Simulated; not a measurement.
# Interface layers in Ti/LiH/Ti, part 4 of 6

Aim: how does a layer inserted at one face change the conductance of Ti/LiH/Ti? Both electrodes are Ti hcp(0001); the barrier is LiH rock salt(111) (Li and Li faces). In the first transport cell, after relaxation, the nearest pair of electrode and barrier is Ti–Li at 3.14 Å, at a slant, at the lower face and Ti–Li at 3.15 Å, at a slant, at the upper one. Added layers are forced onto the same net, whatever their own spacing. All share a net of side 2.883 Å, which strains the lower electrode by -1.6 % and the barrier by +1.7 %, against typed lattice constants near PBE's. The first steps treat the bulk electrodes alone.

PBE DFT, plane waves, PAW files (the session's first sound run).

So far, transmission at the Fermi level (a spin, zone mean): step 4 (transmission over a wide range of energy, inserted clean, atomic planes in the …) 1.4e-4; step 5 (conductance, inserted clean, atomic planes in the barrier 9) 1.5e-4. Also channels of the lower lead: step 4 0.667; step 5 0.630.

## (6) Relaxation, 18 atoms, inserted 1 monolayer of Ru at the left face

This step: PBE DFT, plane waves, PAW files.

System of this step: Ti/1 monolayer of Ru/LiH/Ti. The cell holds 18 atoms: 8 Ti, 1 Ru, 5 Li and 4 H. Cell: a = 2.883 Å, b = 2.883 Å, c = 47.087 Å, α = 90.0°, β = 90.0°, γ = 120.0°. Vacuum lies along c.

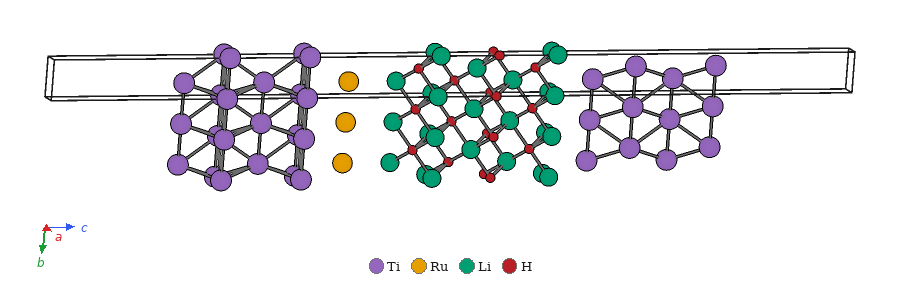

The cell of this step (titanium purple, ruthenium orange, lithium teal, hydrogen red). Bonds to atoms that aren't drawn are left out. 1×3×1 cells are drawn. Some periodic images of atoms are drawn too.

The new interface needs a relaxation of its own, since bond lengths at the faces set the dipole and the overlap. A short slab in vacuum serves: only the barrier and the layers next to it are taken over, and later cells can add or drop layers in the barrier's middle. The dipole correction removes the field that unlike faces would set up across the vacuum.

input.yaml reads:

```yaml
crystal:
  lattice:
    - [2.883, 0.0, 0.0]
    - [-1.4415, 2.4967512391, 0.0]
    - [0.0, 0.0, 47.0871113623]
  atoms:
    - { symbol: Ti, position: [0.33333333, 0.66666667, 0.1698978716] }
    - { symbol: Ti, position: [0.0, 0.0, 0.2198288737] }
    - { symbol: Ti, position: [0.33333333, 0.66666667, 0.2697598758] }
    - { symbol: Ti, position: [0.0, 0.0, 0.3196908778] }
    - { symbol: Ru, position: [0.33333333, 0.66666667, 0.3754827406] }
    - { symbol: Li, position: [0.33333333, 0.66666667, 0.4347346233] }
    - { symbol: H, position: [0.66666667, 0.33333333, 0.4590302848] }
    - { symbol: Li, position: [0.0, 0.0, 0.4833259462] }
    - { symbol: H, position: [0.33333333, 0.66666667, 0.5076216077] }
    - { symbol: Li, position: [0.66666667, 0.33333333, 0.5319172692] }
    - { symbol: H, position: [0.0, 0.0, 0.5562129307] }
    - { symbol: Li, position: [0.33333333, 0.66666667, 0.5805085921] }
    - { symbol: H, position: [0.66666667, 0.33333333, 0.6048042536] }
    - { symbol: Li, position: [0.0, 0.0, 0.6290999151] }
    - { symbol: Ti, position: [0.33333333, 0.66666667, 0.6803091222] }
    - { symbol: Ti, position: [0.66666667, 0.33333333, 0.7302401242] }
    - { symbol: Ti, position: [0.33333333, 0.66666667, 0.7801711263] }
    - { symbol: Ti, position: [0.66666667, 0.33333333, 0.8301021284] }
kpoints:
  mp_grid: { grid: [12, 12, 1] }
scf:
  occupations: { method: fermi_dirac, width: 0.1 }
  max_iter: 150
hamiltonian:
  xc: pbe
efield:
  axis: 3
  dipole_correction: true
relax:
  f_tol: 0.04
  max_steps: 60
output:
  forces: true
```

The run is started by

```
$ dft run input.yaml --threads 4 --pin off --max-ram 10240MiB --backend cpu --events-out ev --progress --plain --runs-dir out
```

Numbers of over 12 decimals in the logs are rounded to 6 here.

Output:

```text
[...]
Crystal: 18 atoms, lattice volume = 338.939 Å³
Basis set: ecut = 420 eV, 6613 PW (Γ), exchange–correlation on 40×40×640 points (8 copies of the dense FFT grid, shifted against one another)
Bands: 84, of which v1, the nominal top of the filled ones, is band 66 counted from 1 (65 counted from 0)
Symmetry: 6 space group operations
[...]
k-points: 19 of 144 (time reversal used)
[...]
SCF iter   1: F=—  HF=-26963.138843 eV  |F-HF|=—  |Δ(HF+E_count)|=         —  Δρ=1.11e-2  dr2=1.84e1  ethr=1.77e-3  p=0.001 e·Å  D=4.03e-4 V/Å  ΔV_dip=-0.02 eV  dr2_dipole=1.55e0  V_vac-E_F(+/−)=4.20/4.20 eV  ⟨swp⟩=10.2  Hψ=7451  notcnv=0
[...]
SCF iter   8: F=-26962.966484 eV  HF=-26962.966489 eV  |F-HF|=5.70e-6  |Δ(HF+E_count)|=   3.35e-6  Δρ=1.67e-5  dr2=6.20e-6  ethr=3.05e-8  p=-0.000 e·Å  D=-2.57e-5 V/Å  ΔV_dip=0.00 eV  dr2_dipole=4.22e-7  V_vac-E_F(+/−)=4.48/4.48 eV  ⟨swp⟩=3.8  Hψ=5646  notcnv=0
[...]
SCF 1 converged in 8 iterations: F = -26962.966484 eV  dr2 = 6.20e-6
[...]
relax step   1: F+E_penalty+E_count = -26962.96648373 eV  Δ(F+E_penalty+E_count) = +0.000e0 eV  max|allowed force component| = 1.437e0 eV/Å  Δτ_max = 0.0000 Å  (8 SCF iters, dr2 threshold 4.00e-5 eV, accepted)
[...]
SCF iter   1: F=—  HF=-26963.919013 eV  |F-HF|=—  |Δ(HF+E_count)|=         —  Δρ=2.08e-2  dr2=2.34e1  ethr=3.10e-3  p=-0.000 e·Å  D=-2.51e-5 V/Å  ΔV_dip=0.00 eV  dr2_dipole=7.69e-1  V_vac-E_F(+/−)=4.51/4.50 eV  ⟨swp⟩=6.4  Hψ=4144  notcnv=0
[...]
SCF iter   7: F=-26963.502771 eV  HF=-26963.502780 eV  |F-HF|=9.25e-6  |Δ(HF+E_count)|=   1.92e-6  Δρ=2.86e-5  dr2=1.16e-5  ethr=7.63e-8  p=0.000 e·Å  D=1.16e-5 V/Å  ΔV_dip=-0.00 eV  dr2_dipole=5.61e-7  V_vac-E_F(+/−)=4.48/4.48 eV  ⟨swp⟩=3.1  Hψ=5313  notcnv=0
[...]
SCF 2 converged in 7 iterations: F = -26963.502771 eV  dr2 = 1.16e-5
relax step   2: F+E_penalty+E_count = -26963.50277108 eV  Δ(F+E_penalty+E_count) = -5.363e-1 eV  max|allowed force component| = 6.559e-1 eV/Å  Δτ_max = 0.1950 Å  (7 SCF iters, dr2 threshold 1.00e-4 eV, accepted)
SCF iter   1: F=—  HF=-26964.108352 eV  |F-HF|=—  |Δ(HF+E_count)|=         —  Δρ=1.92e-2  dr2=3.29e1  ethr=3.10e-3  p=0.000 e·Å  D=9.62e-6 V/Å  ΔV_dip=-0.00 eV  dr2_dipole=4.29e0  V_vac-E_F(+/−)=4.51/4.51 eV  ⟨swp⟩=5.3  Hψ=4082  notcnv=0
[...]
SCF iter   7: F=-26963.817871 eV  HF=-26963.817881 eV  |F-HF|=1.02e-5  |Δ(HF+E_count)|=   1.25e-6  Δρ=2.73e-5  dr2=1.23e-5  ethr=2.05e-8  p=0.000 e·Å  D=5.11e-5 V/Å  ΔV_dip=-0.00 eV  dr2_dipole=3.90e-6  V_vac-E_F(+/−)=4.46/4.46 eV  ⟨swp⟩=4.7  Hψ=4770  notcnv=0
[...]
SCF 3 converged in 7 iterations: F = -26963.817871 eV  dr2 = 1.23e-5
relax step   3: F+E_penalty+E_count = -26963.81787094 eV  Δ(F+E_penalty+E_count) = -3.151e-1 eV  max|allowed force component| = 4.975e-1 eV/Å  Δτ_max = 0.1948 Å  (7 SCF iters, dr2 threshold 2.69e-5 eV, accepted)
[...]
relax step   4: F+E_penalty+E_count = -26963.91298030 eV  Δ(F+E_penalty+E_count) = -9.511e-2 eV  max|allowed force component| = 7.621e-1 eV/Å  Δτ_max = 0.1950 Å  (7 SCF iters, dr2 threshold 5.16e-5 eV, accepted)
[...]
relax step   5: F+E_penalty+E_count = -26963.95199364 eV  Δ(F+E_penalty+E_count) = -3.901e-2 eV  max|allowed force component| = 5.904e-1 eV/Å  Δτ_max = 0.0727 Å  (6 SCF iters, dr2 threshold 1.00e-4 eV, accepted)
[...]
relax step   6: F+E_penalty+E_count = -26964.00235688 eV  Δ(F+E_penalty+E_count) = -5.036e-2 eV  max|allowed force component| = 1.531e-1 eV/Å  Δτ_max = 0.1910 Å  (6 SCF iters, dr2 threshold 1.00e-4 eV, accepted)
[...]
SCF iter   9: F=-26964.009658 eV  HF=-26964.009658 eV  |F-HF|=8.41e-9  |Δ(HF+E_count)|=   9.86e-8  Δρ=1.93e-6  dr2=2.03e-8  ethr=7.63e-11  p=-0.000 e·Å  D=-5.23e-5 V/Å  ΔV_dip=0.00 eV  dr2_dipole=1.56e-10  V_vac-E_F(+/−)=4.46/4.46 eV  ⟨swp⟩=4.5  Hψ=4807  notcnv=0
[...]
SCF 7 converged in 9 iterations: F = -26964.009658 eV  dr2 = 2.03e-8
[...]
relax step   7: F+E_penalty+E_count = -26964.00965800 eV  Δ(F+E_penalty+E_count) = -7.301e-3 eV  max|allowed force component| = 1.642e-2 eV/Å  Δτ_max = 0.0619 Å  (9 SCF iters, accepted)
SCF converged after 9 iterations
Free energy (F): -26964.009658 eV
[...]
Internal energy: -26963.550922 eV  (E = F + TS)
E sigma→0 (E₀):  -26963.780290 eV
Entropy (-TS):   -0.458736 eV (-25.485 meV/atom)
Fermi energy:    5.805978 eV
Dipole field:    D = -0.000039 V/Å  (p = -0.000074 e·Å, saw-weighted, corrected)
Work function:   Φ+ = 4.4606 eV   Φ− = 4.4594 eV
[...]
--- Forces (eV/Å), atoms counted from 1 ---
  atom   1  Ti     0.00000000     0.00000000     0.00336521
  atom   2  Ti     0.00000000    -0.00000000    -0.00987142
  atom   3  Ti     0.00000000     0.00000000    -0.00660798
  atom   4  Ti    -0.00000000    -0.00000000     0.01641496
  atom   5  Ru     0.00000000     0.00000000    -0.00555000
  atom   6  Li    -0.00000000     0.00000000     0.00499628
  atom   7  H      0.00000000    -0.00000000     0.01486215
  atom   8  Li    -0.00000000     0.00000000    -0.00175964
  atom   9  H      0.00000000    -0.00000000    -0.00412574
  atom  10  Li     0.00000000     0.00000000     0.01409770
  atom  11  H      0.00000000    -0.00000000    -0.01175505
  atom  12  Li     0.00000000     0.00000000     0.00253843
  atom  13  H     -0.00000000     0.00000000     0.00403163
  atom  14  Li     0.00000000    -0.00000000    -0.01176783
  atom  15  Ti     0.00000000    -0.00000000    -0.00346004
  atom  16  Ti     0.00000000     0.00000000     0.00459802
  atom  17  Ti     0.00000000    -0.00000000    -0.00737876
  atom  18  Ti     0.00000000     0.00000000    -0.00264658
  max |Σ_I F_I| component: 1.87e-5 eV/Å
--- Relaxed structure (7 steps of the walk, 7 accepted, 0 SCFs on fresh bases) ---
  F+E_penalty+E_count = -26964.00965800 eV   max|allowed force component| = 1.642e-2 eV/Å
  atoms:
    - { symbol: Ti, position: [0.333333, 0.666667, 0.185021] }
    - { symbol: Ti, position: [6.167905738316459e-18, -4.3175339858022485e-17, 0.231822] }
    - { symbol: Ti, position: [0.333333, 0.666667, 0.283728] }
    - { symbol: Ti, position: [6.167905738316459e-18, -4.3175339858022485e-17, 0.333466] }
    - { symbol: Ru, position: [0.333333, 0.666667, 0.373326] }
    - { symbol: Li, position: [0.333333, 0.666667, 0.427256] }
    - { symbol: H, position: [0.666667, 0.333333, 0.451131] }
    - { symbol: Li, position: [6.167905738316459e-18, -4.3175339858022485e-17, 0.476647] }
    - { symbol: H, position: [0.333333, 0.666667, 0.500796] }
    - { symbol: Li, position: [0.666667, 0.333333, 0.525830] }
    - { symbol: H, position: [6.167905738316459e-18, -4.3175339858022485e-17, 0.550193] }
    - { symbol: Li, position: [0.333333, 0.666667, 0.575119] }
    - { symbol: H, position: [0.666667, 0.333333, 0.599892] }
    - { symbol: Li, position: [6.167905738316459e-18, -4.3175339858022485e-17, 0.625109] }
    - { symbol: Ti, position: [0.333333, 0.666667, 0.682013] }
    - { symbol: Ti, position: [0.666667, 0.333333, 0.730036] }
    - { symbol: Ti, position: [0.333333, 0.666667, 0.782173] }
    - { symbol: Ti, position: [0.666667, 0.333333, 0.829181] }
```

Elapsed: 91 s, on 4 threads of Arm Neoverse V1, shared host; peak memory 1.2 GiB; 6 min of CPU time.

Relaxation path:

| step | energy less that of the first step (eV) | largest force component (eV/Å) |
| --- | --- | --- |
| 1 | 0.0000 | 1.4372 |
| 2 | -0.5363 | 0.6559 |
| 3 | -0.8514 | 0.4975 |
| 4 | -0.9465 | 0.7621 |
| 5 | -0.9855 | 0.5904 |
| 6 | -1.0359 | 0.1531 |
| 7 | -1.0432 | 0.0164 |

Forces are held to the 6 operations that the run works with; a distortion that breaks them can't arise in this run.

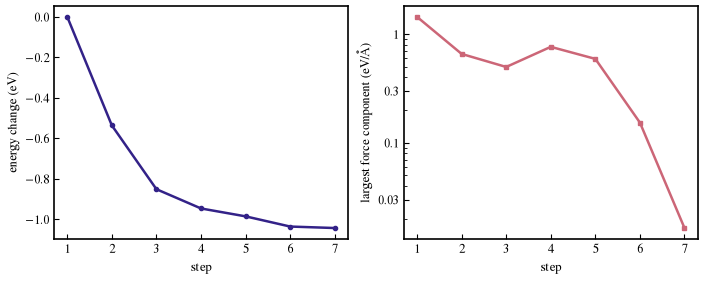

Energy and largest force along the relaxation.

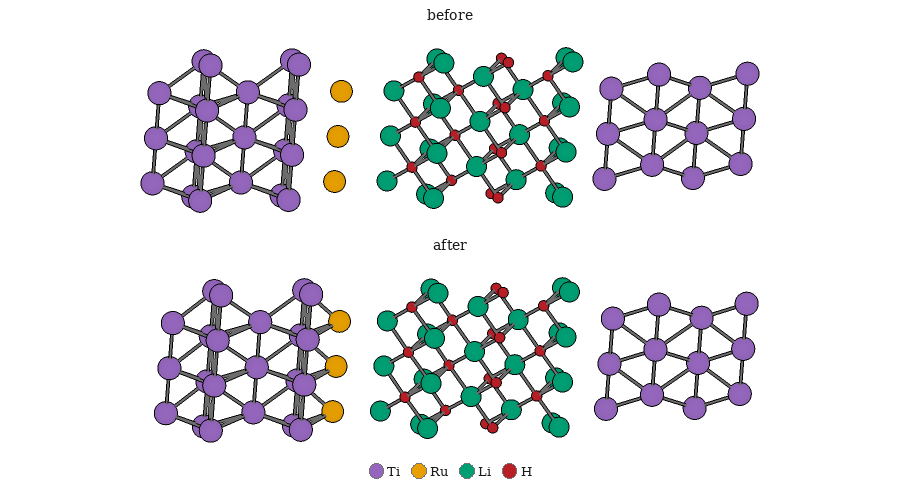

The structure before and after the relaxation, drawn at the same scale. Bonds to atoms that aren't drawn are left out.

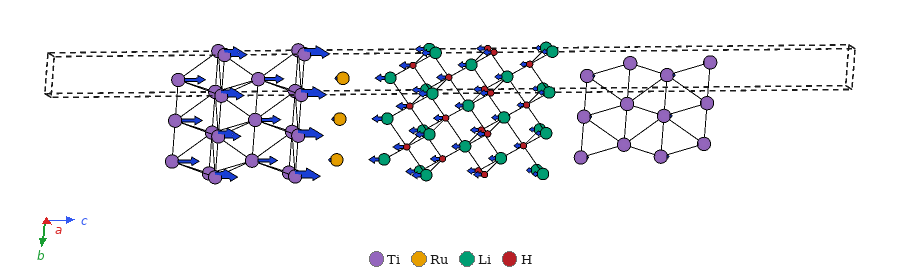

Displacements in the relaxation, exaggerated; the longest in the cell stands for 0.71 Å. Bonds to atoms that aren't drawn are left out. 1×3×1 cells are drawn. Some periodic images of atoms are drawn too.

The atoms that moved most (Å):

```
atom     dx     dy      dz  length
 Ti1  0.000  0.000   0.712   0.712
 Ti3  0.000  0.000   0.658   0.658
 Ti4  0.000  0.000   0.649   0.649
 Ti2  0.000  0.000   0.565   0.565
  H7  0.000  0.000  -0.372   0.372
 Li6  0.000  0.000  -0.352   0.352
  H9  0.000  0.000  -0.321   0.321
 Li8  0.000  0.000  -0.314   0.314
```

Numbers from this step:

* free energy: -26964.0097 eV
* Fermi energy: 5.806 eV

The largest force component on a free atom ends at 0.016 eV/Å. At one or more of this run's solves the program warned of density in the dipole ramp over its bound, where dipole, forces and levels can be off.

(Part 4 of 6 ends here.)

[Logs are printed without paths, hosts, clocks, repeated set-up lines and the standing remarks that a program may print on its own settings, such as how far it seeks lower states.]

[Hosts, paths, dates, database ids (printed as entryN), source tags and the programs' standing remarks are cut or masked in the printed files.]
